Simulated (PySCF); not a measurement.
Run report: C2H7F2NSi2, excited-state calculation

C2H7F2NSi2, computed with TDDFT PBE0/def2-SVPD, vertical, gas phase, core orbitals frozen in the response (PySCF 2.14.0).

The geometry comes from this level: GFN2-xTB.

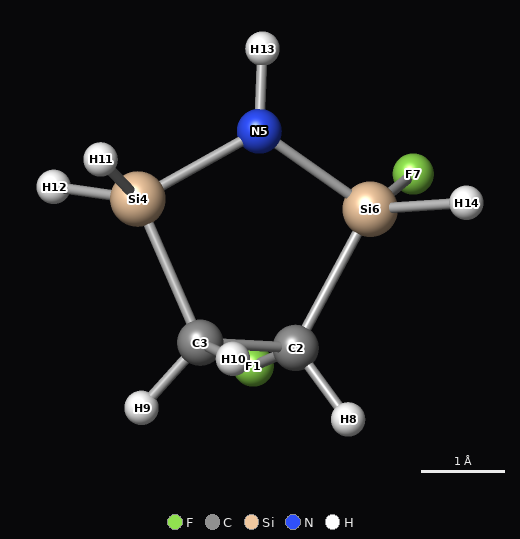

Fig. 1: The structure (ball-and-stick view, seen at a tilt; atoms are numbered from 1 in the order of the input).

### The input
```
{"job": {"kind": "uv", "xc": "PBE0", "basis": "def2-SVPD", "nstates": 6, "ntriplets": 2}, "charge": 0, "multiplicity": 1}
F      0.026335    -1.705210    -1.370631
C      0.093451    -1.327313    -0.031056
C     -1.192959    -0.588457     0.331248
Si    -1.037387     1.216243    -0.260518
N      0.694385     1.320838    -0.079312
Si     1.569630    -0.129975     0.195396
F      2.709114    -0.340467    -0.919279
H      0.174731    -2.272096     0.517695
H     -2.047224    -1.112751    -0.096516
H     -1.304495    -0.620988     1.415048
H     -1.670208     2.172370     0.650830
H     -1.450392     1.411540    -1.650870
H      1.169506     2.199110    -0.191258
H      2.264834    -0.223318     1.467056
```

The first line tells a small driver script what to run in PySCF; the rest is the geometry in Å.

Machine: 1 CPU thread, shared host.

Run as:
```bash
OMP_NUM_THREADS=1 python <driver script> task.json out
```

### The program's output
```
coarse grid: 13000 points
cycle   1  E = -912.7468438677  dE =  6.899e-01  |g| = 7.316e-01  |ddm| = 4.851e+00
cycle   2  E = -912.6323021263  dE =  1.145e-01  |g| = 1.090e+00  |ddm| = 1.693e+00
cycle   3  E = -912.8488142531  dE = -2.165e-01  |g| = 7.175e-02  |ddm| = 9.608e-01
cycle   4  E = -912.8496108232  dE = -7.966e-04  |g| = 3.748e-02  |ddm| = 1.386e-01
cycle   5  E = -912.8499548664  dE = -3.440e-04  |g| = 6.710e-03  |ddm| = 5.292e-02
cycle   6  E = -912.8499633823  dE = -8.516e-06  |g| = 3.005e-03  |ddm| = 1.155e-02
final grid: 118072 points
cycle   7  E = -912.9603360673  dE = -1.803e-05  |g| = 1.101e-02  |ddm| = 8.893e-02
cycle   8  E = -912.9603009382  dE =  3.513e-05  |g| = 1.720e-02  |ddm| = 2.549e-02
cycle   9  E = -912.9603613311  dE = -6.039e-05  |g| = 7.311e-04  |ddm| = 1.564e-02
cycle  10  E = -912.9603614329  dE = -1.018e-07  |g| = 2.408e-04  |ddm| = 1.029e-03
cycle  11  E = -912.9603614434  dE = -1.053e-08  |g| = 5.539e-05  |ddm| = 3.723e-04
cycle  12  E = -912.9603614439  dE = -4.616e-10  |g| = 2.638e-05  |ddm| = 9.926e-05
```

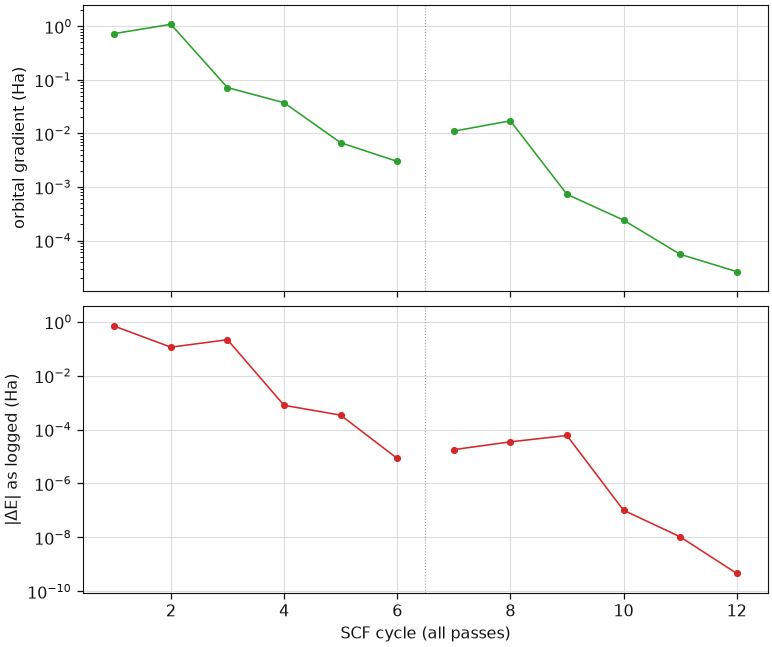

Fig. 2: Convergence of the self-consistent field: orbital gradient and size of the energy change against the SCF cycle. The dotted line marks the change from a coarse to the final integration grid. The first 6 cycles use a coarse grid, the final grid takes over at cycle 7, and the field converges after 12 cycles in all.

```
converged SCF energy = -912.9603614439

Static polarisability (au): isotropic 77.430, principal 68.908 76.599 86.782

Singlet excitations
state   eV       nm        f      main configurations
  1   6.4323    192.8   0.00778   H->L 0.96
  2   6.9636    178.0   0.01212   H->L+2 0.49, H->L+1 0.34, H-1->L 0.12
  3   7.0709    175.3   0.00885   H->L+1 0.62, H->L+2 0.31
  4   7.2683    170.6   0.00417   H-1->L 0.77, H->L+2 0.15
  5   7.5346    164.6   0.00838   H->L+3 0.87
  6   7.6699    161.7   0.01900   H-1->L+1 0.44, H-1->L+2 0.24, H->L+4 0.19

Triplet excitations (Tamm-Dancoff, eV): 6.1109 6.4569
```

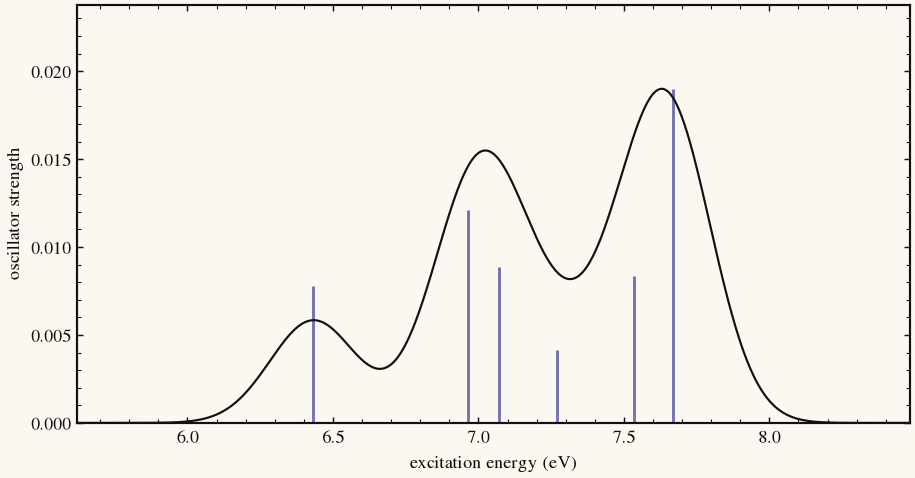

Fig. 3: Computed excitations as sticks (degenerate states added up, dark ones marked on the axis), with a Gaussian envelope of 0.35 eV full width at half maximum, scaled to the tallest. Of the 6 states the lowest lies at 6.43 eV (f = 0.008); the strongest line is at 7.67 eV, or 162 nm (f = 0.019).

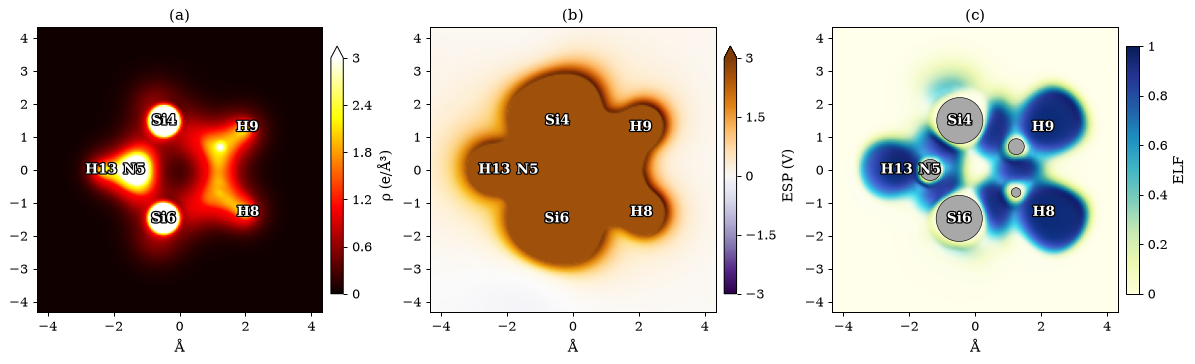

Fig. 4: (a) total electron density; (b) electrostatic potential; (c) electron localisation function on the plane of atoms Si4, N5 and H13. Grey discs, where drawn, cover atomic cores. Atoms in the plane: Si, N and H. N–H (1.00 Å): ρ at the midpoint is about 2.8 e/Å³, with its minimum of 2.3 e/Å³ about 0.8 Å from N; the ELF climbs to about 1 towards the hydrogen, as it does in any bond to H; a covalent bond by its length. The potential has no marked negative region in this plane.

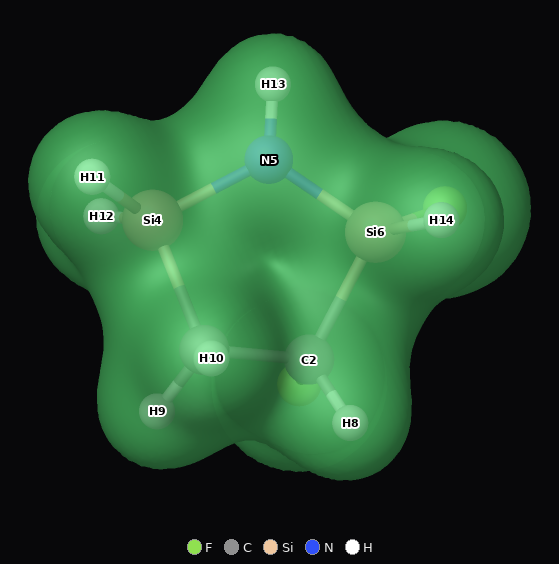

Fig. 5: Isosurface of the total electron density at 0.1 e/Å³ (green), seen face on. At this value the surface is in one piece. On the grid the lowest density along these lines, outside the cores, is 1.5 e/Å³ (C–F, 1.39 Å), 1.6 e/Å³ (C–C, 1.53 Å), 0.88 e/Å³ (Si–F, 1.61 Å) and 0.93 e/Å³ (Si–N, 1.72 Å).

### Summary

- outcome: converged
- total energy: −912.960361 hartree
- HOMO: −7.78 eV
- LUMO: −0.01 eV
- dipole moment: 3.04 D
- mean polarisability: 77.43 a.u.
- lowest singlet excitation: 6.43 eV
- wall time: 35 s
- peak memory: 0.87 GiB

Hardware: one thread of Arm Neoverse V2. The machine was shared with other jobs.
